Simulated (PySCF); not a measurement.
## Excited-state calculation, with input and output: C4H4F3P

- system: C4H4F3P
- method: TDDFT PBE0/6-31G*, vertical, gas phase, core orbitals frozen in the response (PySCF 2.14.0)

The geometry comes from this level: GFN2-xTB. It belongs to a series of runs on one base structure; here: PBE0/6-31G*; 25 states; grid level 3.

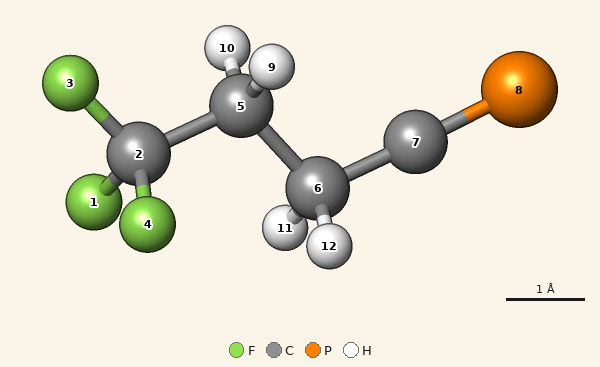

*The structure (ball-and-stick view, seen at a tilt; atoms are numbered from 1 in the order of the input).*

**Input file**
```
{"job": {"kind": "uv", "xc": "PBE0", "basis": "6-31G*", "nstates": 25, "ntriplets": 5, "tda": false, "grid": 3}, "charge": 0, "multiplicity": 1}
F     -1.708624    -0.081155    -1.386406
C     -1.423929     0.607412    -0.269917
F     -1.883717     1.853204    -0.462666
F     -2.172526     0.072007     0.707063
C      0.053911     0.589664     0.058676
C      0.549832    -0.848682     0.271713
C      1.960992    -0.859244     0.582855
P      3.475999    -0.832244     0.912802
H      0.205510     1.185210     0.961151
H      0.587850     1.061589    -0.768565
H      0.368150    -1.436596    -0.635351
H     -0.012249    -1.311850     1.090875
```

The first line tells a small driver script what to run in PySCF; the rest is the geometry in Å.

Hardware: 1 CPU thread, shared host.

Command:
```bash
OMP_NUM_THREADS=1 python <driver script> task.json out
```

**Log**
```
coarse grid: 11712 points
cycle   1  E = -794.9510487475  dE =  1.158e+00  |g| = 8.941e-01  |ddm| = 3.463e+00
cycle   2  E = -794.7974638548  dE =  1.536e-01  |g| = 1.317e+00  |ddm| = 1.308e+00
cycle   3  E = -795.0832630796  dE = -2.858e-01  |g| = 1.942e-01  |ddm| = 8.662e-01
cycle   4  E = -795.0917963644  dE = -8.533e-03  |g| = 9.517e-02  |ddm| = 2.554e-01
cycle   5  E = -795.0944067061  dE = -2.610e-03  |g| = 1.851e-02  |ddm| = 9.461e-02
cycle   6  E = -795.0944939563  dE = -8.725e-05  |g| = 3.715e-03  |ddm| = 1.890e-02
cycle   7  E = -795.0944973970  dE = -3.441e-06  |g| = 5.079e-04  |ddm| = 4.099e-03
final grid: 157672 points
cycle   8  E = -795.0621605401  dE = -1.342e-05  |g| = 1.154e-02  |ddm| = 2.413e-02
cycle   9  E = -795.0620122854  dE =  1.483e-04  |g| = 2.544e-02  |ddm| = 3.111e-02
cycle  10  E = -795.0621869130  dE = -1.746e-04  |g| = 5.050e-03  |ddm| = 2.509e-02
cycle  11  E = -795.0621936212  dE = -6.708e-06  |g| = 2.381e-04  |ddm| = 4.137e-03
cycle  12  E = -795.0621936303  dE = -9.112e-09  |g| = 1.208e-04  |ddm| = 2.651e-04
cycle  13  E = -795.0621936331  dE = -2.792e-09  |g| = 2.713e-05  |ddm| = 9.720e-05
cycle  14  E = -795.0621936333  dE = -2.126e-10  |g| = 3.055e-06  |ddm| = 3.346e-05
```

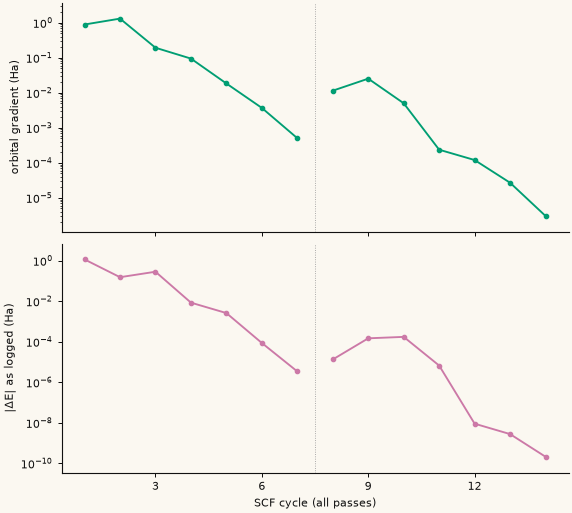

*Convergence of the self-consistent field: orbital gradient and size of the energy change against the SCF cycle. The dotted line marks the change from a coarse to the final integration grid.*

The first 7 cycles use a coarse grid, the final grid takes over at cycle 8, and the field converges after 14 cycles in all.

```
converged SCF energy = -795.0621936333

Static polarisability (au): isotropic 62.039, principal 45.056 47.353 93.708

Singlet excitations
state   eV       nm        f      main configurations
  1   4.4802    276.7   0.00001   H->L 0.62, H-1->L+1 0.38
  2   4.8531    255.5   0.00127   H-1->L 0.50, H->L+1 0.49
  3   4.8601    255.1   0.00040   H-1->L+1 0.62, H->L 0.38
  4   7.4273    166.9   0.04849   H-2->L 0.94
  5   7.4874    165.6   0.03899   H-2->L+1 0.96
  6   7.7072    160.9   0.95656   H->L+1 0.43, H-1->L 0.42
  7   8.7511    141.7   0.00168   H-3->L 0.58, H-1->L+2 0.38
  8   8.7636    141.5   0.02369   H->L+2 0.68, H-3->L+1 0.26
  9   8.7823    141.2   0.00057   H-4->L 0.95
 10   8.9131    139.1   0.08283   H-1->L+2 0.56, H-3->L 0.39
 11   8.9473    138.6   0.04544   H-3->L+1 0.73, H->L+2 0.25
 12   9.0164    137.5   0.01210   H-4->L+1 0.86
 13   9.3535    132.6   0.00017   H-6->L+1 0.83, H-8->L+1 0.14
 14   9.4020    131.9   0.01552   H->L+3 0.93
 15   9.4326    131.4   0.01509   H-1->L+3 0.94
 16   9.5263    130.1   0.00007   H-5->L 0.99
 17   9.5828    129.4   0.02516   H-6->L 0.73
 18   9.6171    128.9   0.00330   H-5->L+1 0.94
 19   9.9457    124.7   0.00007   H-7->L 0.94
 20   9.9997    124.0   0.00249   H-1->L+4 0.97
 21  10.0291    123.6   0.01817   H->L+4 0.93
 22  10.0733    123.1   0.00240   H-7->L+1 0.59, H-8->L 0.26, H-6->L 0.08
 23  10.2002    121.6   0.00990   H-8->L 0.63, H-7->L+1 0.28
 24  10.2042    121.5   0.00024   H-8->L+1 0.71, H->L+5 0.15, H-6->L+1 0.12
 25  10.2613    120.8   0.02158   H->L+5 0.83, H-8->L+1 0.14

Triplet excitations (Tamm-Dancoff, eV): 3.3214 3.7934 3.7965 4.5149 6.0619
```

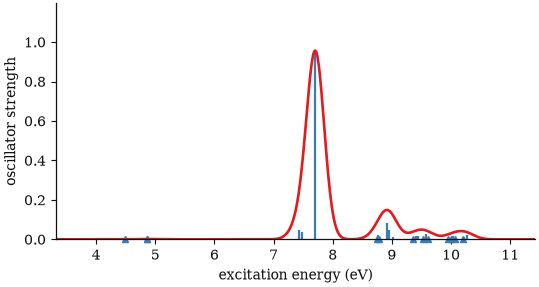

*Computed excitations as sticks (degenerate states added up, dark ones marked on the axis), with a Gaussian envelope of 0.35 eV full width at half maximum, scaled to the tallest.*

Of the 25 states the lowest lies at 4.48 eV (f = 0.000); the strongest line is at 7.71 eV, or 161 nm (f = 0.957).

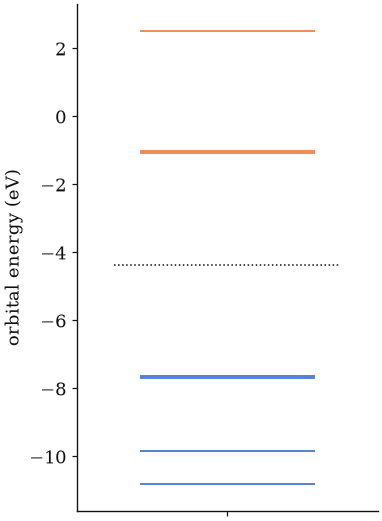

*Orbital energies near the frontier; the dotted line parts filled from empty levels, and levels within 0.02 eV of each other stand side by side.*

Highest filled −7.65 eV, lowest empty −1.08 eV, 6.57 eV apart.

**Key numbers**

```json
{"quantity": "outcome", "value": "converged"}
{"quantity": "total energy", "value": "−795.062194 hartree"}
{"quantity": "HOMO", "value": "−7.65 eV"}
{"quantity": "LUMO", "value": "−1.08 eV"}
{"quantity": "dipole moment", "value": "0.34 D"}
{"quantity": "mean polarisability", "value": "62.04 a.u."}
{"quantity": "lowest singlet excitation", "value": "4.48 eV"}
{"quantity": "wall time", "value": "21 s"}
{"quantity": "peak memory", "value": "0.61 GiB"}
```

**Remarks**

Settings chosen away from the usual ones: PBE0/6-31G*; 25 states; grid level 3.

Hardware: one thread of Arm Neoverse V2. The machine was shared with other jobs.
